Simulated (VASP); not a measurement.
# CdS in VASP: how settings move the PBE single point

Aim: see what changed inputs do to the PBE single point of CdS built on the zincblende prototype, under -1.0 % biaxial strain in x and y, free along z.

Code: VASP 6.6.1. PAW datasets, plane waves. No spin polarisation and no zero-point or thermal motion.

### 1 The structure to begin with

The cell comes from an earlier relaxation with r2SCAN in another program, then strained, with the atoms relaxed again.

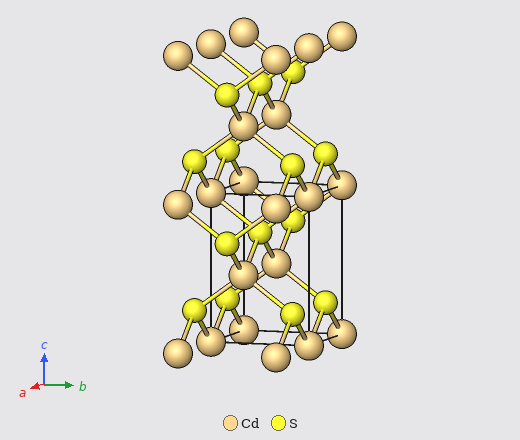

The cell seen slightly off an axis (cadmium orange, sulfur yellow). 2×1×2 conventional cells are drawn.

The structure in full:

```
CELL_PARAMETERS angstrom
0.00000 2.90982 2.98167
2.90982 0.00000 2.98167
2.90982 2.90982 0.00000
ATOMIC_POSITIONS crystal
Cd 0.00000 0.00000 0.00000
S 0.25000 0.25000 0.25000
```

### 2 Baseline

Contents of INCAR:

```
ENCUT = 520.000000
SIGMA = 0.020000
EDIFF = 1.00e-07
GGA = PE
PREC = Accurate
IBRION = -1
ISIF = 2
ISMEAR = -1
NBANDS = 16
NELM = 120
NSW = 0
LASPH = .TRUE.
LCHARG = .FALSE.
LWAVE = .FALSE.
LREAL = .FALSE.
```

Contents of KPOINTS:

```
KPOINTS created by Atomic Simulation Environment
0
Gamma
8 8 8
0 0 0
```

Contents of POSCAR:

```
Cd S
 1.0000000000000000
     0.0000000000000000    2.9098226945999999    2.9816746224999999
     2.9098226945999999    0.0000000000000000    2.9816746224999999
     2.9098226945999999    2.9098226945999999    0.0000000000000000
 Cd  S
   1   1
Cartesian
  0.0000000000000000  0.0000000000000000  0.0000000000000000
  1.4549113472999999  1.4549113472999999  1.4908373112500000
```

A file KPOINTS_OPT adds named points for the levels; it doesn't enter the self-consistent loop.

Potentials: the recommended PBE PAW datasets, 18 valence electrons.

Command:

```sh
$ mpirun -np 1 vasp_std
```

The closing lines of the self-consistent loop in OSZICAR:

```text
DAV:  13    -0.613464841171E+01   -0.12576E-05   -0.39887E-06  2336   0.117E-02    0.102E-02
DAV:  14    -0.613464810861E+01    0.30310E-06   -0.29520E-07  2576   0.319E-03    0.506E-03
DAV:  15    -0.613464809279E+01    0.15823E-07   -0.34903E-08  1536   0.119E-03
   1 F= -.61346481E+01 E0= -.61346481E+01  d E =-.146962E-10
```

Wall time 41 s (1 MPI rank of Intel Xeon Platinum 8488C, shared host); peak memory 0.21 GiB.

Values of the reference: energy (σ→0) -6.1346 eV, pressure 2.05 GPa, gap on the mesh 1.09 eV.

### 3 Variant 1

Contents of INCAR:

```
ENCUT = 520.000000
SIGMA = 0.020000
EDIFF = 1.00e-07
PREC = Accurate
IBRION = -1
ISIF = 2
ISMEAR = -1
NBANDS = 16
NSW = 0
LASPH = .TRUE.
LCHARG = .FALSE.
LWAVE = .FALSE.
LREAL = .FALSE.
GGA = RP
NELM = 67
```

KPOINTS is that of step 2.

POSCAR is that of step 2.

Command:

```sh
$ mpirun -np 1 vasp_std
```

Standard output, without the iteration lines:

```text
POSCAR found type information on POSCAR CdS
 POSCAR found :  2 types and       2 ions
 -----------------------------------------------------------------------------
|                                                                             |
|                                                                             |
|     You enforced a specific xc type in the INCAR file but a different       |
|     I HOPE YOU KNOW WHAT YOU ARE DOING!                                     |
|                                                                             |
 -----------------------------------------------------------------------------

 LDA part: xc-table for (Slater+PW92), standard interpolation
 POSCAR, INCAR and KPOINTS ok, starting setup
 FFT: planning ... GRIDC
 FFT: planning ... GRID_SOFT
 FFT: planning ... GRID
 WAVECAR not read
 entering main loop
```

OSZICAR:

```text
N       E                     dE             d eps       ncg     rms          rms(c)
DAV:   1     0.110769721459E+03    0.11077E+03   -0.91502E+03  1920   0.103E+03
DAV:   2    -0.172236859206E+01   -0.11249E+03   -0.10628E+03  2312   0.256E+02
DAV:   3    -0.599190190278E+01   -0.42695E+01   -0.42620E+01  2360   0.520E+01
DAV:   4    -0.601780882221E+01   -0.25907E-01   -0.25904E-01  2408   0.396E+00
DAV:   5    -0.601816167888E+01   -0.35286E-03   -0.35285E-03  2336   0.438E-01    0.833E+00
DAV:   6    -0.548873468382E+01    0.52943E+00   -0.82388E-01  2816   0.109E+01    0.669E+00
DAV:   7    -0.547184678096E+01    0.16888E-01   -0.22131E-01  2328   0.319E+00    0.326E+00
DAV:   8    -0.547616659580E+01   -0.43198E-02   -0.20244E-02  2224   0.177E+00    0.371E-01
DAV:   9    -0.547670395133E+01   -0.53736E-03   -0.24366E-03  2264   0.682E-01    0.667E-02
DAV:  10    -0.547705483454E+01   -0.35088E-03   -0.37830E-04  2312   0.179E-01    0.764E-02
DAV:  11    -0.547729953792E+01   -0.24470E-03   -0.50988E-04  2128   0.145E-01    0.313E-02
DAV:  12    -0.547729041920E+01    0.91187E-05   -0.27673E-05  2248   0.656E-02    0.138E-02
DAV:  13    -0.547729551236E+01   -0.50932E-05   -0.11237E-05  2224   0.184E-02    0.143E-02
DAV:  14    -0.547729507117E+01    0.44119E-06   -0.11812E-06  2544   0.741E-03    0.818E-03
DAV:  15    -0.547729507644E+01   -0.52737E-08   -0.12876E-07  2144   0.254E-03
   1 F= -.54772951E+01 E0= -.54772951E+01  d E =-.276354E-11
```

From OUTCAR:

```text
k-points           NKPTS =     59   k-points in BZ     NKDIM =     59   number of bands    NBANDS=     16

   NELECT =      18.0000    total number of electrons

   dimension x,y,z NGX =    32 NGY =   32 NGZ =   32
   dimension x,y,z NGXF=    64 NGYF=   64 NGZF=   64

  energy-cutoff  :      520.00
  volume of cell :       50.49
      direct lattice vectors                 reciprocal lattice vectors
     0.000000000  2.909822695  2.981674622    -0.171831775  0.171831775  0.167691000
     2.909822695  0.000000000  2.981674622     0.171831775 -0.171831775  0.167691000
     2.909822695  2.909822695  0.000000000     0.171831775  0.171831775 -0.167691000

 k-points in reciprocal lattice and weights: KPOINTS created by Atomic Simulation Env
   0.00000000  0.00000000  0.00000000       0.002
   0.12500000  0.00000000  0.00000000       0.016
   0.25000000  0.00000000  0.00000000       0.016
   0.37500000 -0.00000000  0.00000000       0.016
   0.50000000  0.00000000  0.00000000       0.008
   0.12500000  0.12500000  0.00000000       0.004
   0.25000000  0.12500000  0.00000000       0.016
   0.37500000  0.12500000  0.00000000       0.016
[... 51 more k-points ...]

 E-fermi :   1.7289

 k-point     1 :       0.0000    0.0000    0.0000
  band No.  band energies     occupation
      1     -10.9528      2.00000
      2      -6.3898      2.00000
      3      -6.3745      2.00000
      4      -6.3745      2.00000
      5      -5.9314      2.00000
      6      -5.9236      2.00000
      7       1.2351      2.00000
      8       1.3095      2.00000
      9       1.3095      2.00000
     10       2.5788      0.00000
     11       7.9154      0.00000
     12       7.9201      0.00000
     13       7.9201      0.00000
     14      12.5394      0.00000
     15      12.8988      0.00000
     16      12.9337      0.00000

 k-point     2 :       0.1250    0.0000    0.0000
  band No.  band energies     occupation
      1     -10.8943      2.00000
      2      -6.3647      2.00000
      3      -6.3531      2.00000
      4      -6.3239      2.00000
      5      -5.9312      2.00000
      6      -5.9254      2.00000
      7       0.3106      2.00000
      8       1.1409      2.00000
      9       1.1970      2.00000
     10       3.3788      0.00000
     11       7.6771      0.00000
     12       8.1054      0.00000
     13       8.1224      0.00000
     14      12.0532      0.00000
     15      12.3205      0.00000
     16      13.4987      0.00000

 k-point     3 :       0.2500    0.0000    0.0000
  band No.  band energies     occupation
      1     -10.7527      2.00000
      2      -6.3184      2.00000
      3      -6.3062      2.00000
      4      -6.1346      2.00000
      5      -5.9229      2.00000
      6      -5.9225      2.00000
      7      -1.1191      2.00000
      8       0.8694      2.00000
      9       0.9433      2.00000
     10       4.1717      0.00000
     11       7.7019      0.00000
     12       8.3792      0.00000
     13       8.4578      0.00000
     14      11.9093      0.00000
     15      12.0299      0.00000
     16      12.8736      0.00000

[... the tables of k-points 4 to 59 left out ...]

  Total        1.3736555      1.3736555      1.2450755      0.0000000      0.0000000     -0.0000000
  in kB       43.5878178     43.5878178     39.5078125      0.0000000      0.0000000     -0.0000000
  external PRESSURE =      42.2278161 kB  Pullay stress =       0.0000000 kB

 POSITION                                       TOTAL-FORCE (eV/Angst)
 -----------------------------------------------------------------------------------
      0.00000      0.00000      0.00000         0.000000      0.000000     -0.000000
      1.45491      1.45491      1.49084        -0.000000     -0.000000      0.000000
 -----------------------------------------------------------------------------------
    total drift:                               -0.000001     -0.000001     -0.000001

  FREE ENERGIE OF THE ION-ELECTRON SYSTEM (eV)
  ---------------------------------------------------
  free  energy   TOTEN  =        -5.4772950764 eV

  energy  without entropy=       -5.4772950764  energy(sigma->0) =       -5.47729508
```

Run time: 46 s. Hardware: 1 MPI rank of Intel Xeon Platinum 8488C, shared host; peak memory 0.2 GiB.

Changed: GGA = RP, NELM = 67. VASP runs to the end. Its total energy is on another scale than the reference's; the pressure goes from 2.0 to 4.2 GPa, the gap on the mesh goes from 1.09 to 1.27 eV. The functional is now RPBE, on datasets made with PBE.

### 4 Variant 2

Contents of INCAR:

```
ENCUT = 520.000000
SIGMA = 0.020000
EDIFF = 1.00e-07
GGA = PE
IBRION = -1
ISIF = 2
ISMEAR = -1
NBANDS = 16
NSW = 0
LASPH = .TRUE.
LCHARG = .FALSE.
LWAVE = .FALSE.
LREAL = .FALSE.
PREC = Single
NELM = 95
```

KPOINTS is that of step 2.

POSCAR is that of step 2.

Command:

```sh
$ mpirun -np 1 vasp_std
```

Printed to the terminal (iteration lines stand in OSZICAR):

```text
POSCAR found type information on POSCAR CdS
 POSCAR found :  2 types and       2 ions
 LDA part: xc-table for (Slater+PW92), standard interpolation
 POSCAR, INCAR and KPOINTS ok, starting setup
 FFT: planning ... GRIDC
 FFT: planning ... GRID_SOFT
 FFT: planning ... GRID
 WAVECAR not read
 entering main loop
```

OSZICAR:

```text
N       E                     dE             d eps       ncg     rms          rms(c)
DAV:   1     0.109820866164E+03    0.10982E+03   -0.91333E+03  1920   0.103E+03
DAV:   2    -0.238302251782E+01   -0.11220E+03   -0.10593E+03  2304   0.255E+02
DAV:   3    -0.665604048206E+01   -0.42730E+01   -0.42651E+01  2360   0.519E+01
DAV:   4    -0.668180838868E+01   -0.25768E-01   -0.25765E-01  2392   0.395E+00
DAV:   5    -0.668215439847E+01   -0.34601E-03   -0.34601E-03  2368   0.434E-01    0.781E+00
DAV:   6    -0.615326704375E+01    0.52889E+00   -0.84753E-01  2824   0.114E+01    0.632E+00
DAV:   7    -0.613454040375E+01    0.18727E-01   -0.19367E-01  2424   0.301E+00    0.310E+00
DAV:   8    -0.613480280264E+01   -0.26240E-03   -0.17445E-02  2264   0.166E+00    0.295E-01
DAV:   9    -0.613473413461E+01    0.68668E-04   -0.20338E-03  2376   0.657E-01    0.587E-02
DAV:  10    -0.613486282093E+01   -0.12869E-03   -0.24479E-04  2352   0.156E-01    0.684E-02
DAV:  11    -0.613494703810E+01   -0.84217E-04   -0.13559E-04  2232   0.912E-02    0.238E-02
DAV:  12    -0.613493881083E+01    0.82273E-05   -0.24670E-05  2600   0.633E-02    0.101E-02
DAV:  13    -0.613494006829E+01   -0.12575E-05   -0.39681E-06  2336   0.117E-02    0.101E-02
DAV:  14    -0.613493976635E+01    0.30194E-06   -0.29539E-07  2576   0.320E-03    0.508E-03
DAV:  15    -0.613493975019E+01    0.16162E-07   -0.35504E-08  1536   0.120E-03
   1 F= -.61349398E+01 E0= -.61349398E+01  d E =-.146899E-10
```

Parts of OUTCAR:

```text
k-points           NKPTS =     59   k-points in BZ     NKDIM =     59   number of bands    NBANDS=     16

   NELECT =      18.0000    total number of electrons

   dimension x,y,z NGX =    32 NGY =   32 NGZ =   32
   dimension x,y,z NGXF=    32 NGYF=   32 NGZF=   32

  energy-cutoff  :      520.00
  volume of cell :       50.49
      direct lattice vectors                 reciprocal lattice vectors
     0.000000000  2.909822695  2.981674622    -0.171831775  0.171831775  0.167691000
     2.909822695  0.000000000  2.981674622     0.171831775 -0.171831775  0.167691000
     2.909822695  2.909822695  0.000000000     0.171831775  0.171831775 -0.167691000

 k-points in reciprocal lattice and weights: KPOINTS created by Atomic Simulation Env
   0.00000000  0.00000000  0.00000000       0.002
   0.12500000  0.00000000  0.00000000       0.016
   0.25000000  0.00000000  0.00000000       0.016
   0.37500000 -0.00000000  0.00000000       0.016
   0.50000000  0.00000000  0.00000000       0.008
   0.12500000  0.12500000  0.00000000       0.004
   0.25000000  0.12500000  0.00000000       0.016
   0.37500000  0.12500000  0.00000000       0.016
[... 51 more k-points ...]

 E-fermi :   1.5739

 k-point     1 :       0.0000    0.0000    0.0000
  band No.  band energies     occupation
      1     -11.0970      2.00000
      2      -6.5100      2.00000
      3      -6.4950      2.00000
      4      -6.4950      2.00000
      5      -6.0489      2.00000
      6      -6.0401      2.00000
      7       1.1144      2.00000
      8       1.1896      2.00000
      9       1.1896      2.00000
     10       2.2747      0.00000
     11       7.7167      0.00000
     12       7.7196      0.00000
     13       7.7196      0.00000
     14      12.3845      0.00000
     15      12.5624      0.00000
     16      12.7850      0.00000

 k-point     2 :       0.1250    0.0000    0.0000
  band No.  band energies     occupation
      1     -11.0372      2.00000
      2      -6.4848      2.00000
      3      -6.4734      2.00000
      4      -6.4460      2.00000
      5      -6.0488      2.00000
      6      -6.0420      2.00000
      7       0.1500      2.00000
      8       1.0188      2.00000
      9       1.0757      2.00000
     10       3.1128      0.00000
     11       7.4499      0.00000
     12       7.9069      0.00000
     13       7.9234      0.00000
     14      11.8826      0.00000
     15      12.1557      0.00000
     16      13.1124      0.00000

 k-point     3 :       0.2500    0.0000    0.0000
  band No.  band energies     occupation
      1     -10.8921      2.00000
      2      -6.4382      2.00000
      3      -6.4262      2.00000
      4      -6.2598      2.00000
      5      -6.0403      2.00000
      6      -6.0398      2.00000
      7      -1.2881      2.00000
      8       0.7444      2.00000
      9       0.8192      2.00000
     10       3.9106      0.00000
     11       7.4352      0.00000
     12       8.1783      0.00000
     13       8.2591      0.00000
     14      11.7215      0.00000
     15      11.8486      0.00000
     16      12.4869      0.00000

[... the tables of k-points 4 to 59 left out ...]

  Total        0.6919462      0.6919462      0.5503507      0.0000000      0.0000000     -0.0000000
  in kB       21.9563228     21.9563228     17.4633195      0.0000000      0.0000000     -0.0000000
  external PRESSURE =      20.4586550 kB  Pullay stress =       0.0000000 kB

 POSITION                                       TOTAL-FORCE (eV/Angst)
 -----------------------------------------------------------------------------------
      0.00000      0.00000      0.00000        -0.000000     -0.000000      0.000000
      1.45491      1.45491      1.49084         0.000000      0.000000     -0.000000
 -----------------------------------------------------------------------------------
    total drift:                               -0.000011     -0.000011     -0.000016

  FREE ENERGIE OF THE ION-ELECTRON SYSTEM (eV)
  ---------------------------------------------------
  free  energy   TOTEN  =        -6.1349397502 eV

  energy  without entropy=       -6.1349397502  energy(sigma->0) =       -6.13493975
```

Wall time 43 s (1 MPI rank of Intel Xeon Platinum 8488C, shared host); peak memory 0.16 GiB.

Changed: PREC = Single, NELM = 95. The run ends normally. Against the reference the energy moves by -0.1 meV/atom.

(Part 1 of 2 ends here.)
